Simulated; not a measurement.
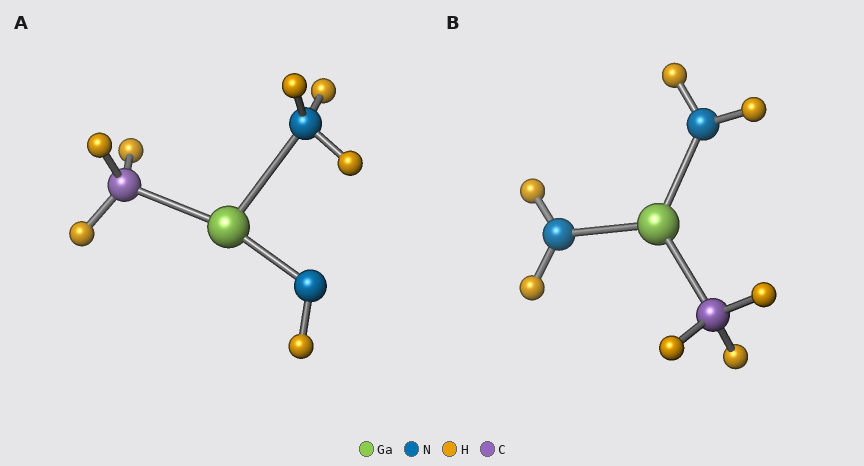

2 stationary structures of one formula. Geometries: PBE0-D4/def2-TZVP. Electronic energies: CCSD(T)/CBS (MP2 limit from def2-TZVPP and def2-QZVPP plus CCSD(T) − MP2), without zero-point energy. Each is one conformer, not always the lowest.

### Rank them by energy, lowest first.

B is lowest (a minimum); A lies 41.7 kcal/mol above it (a minimum).
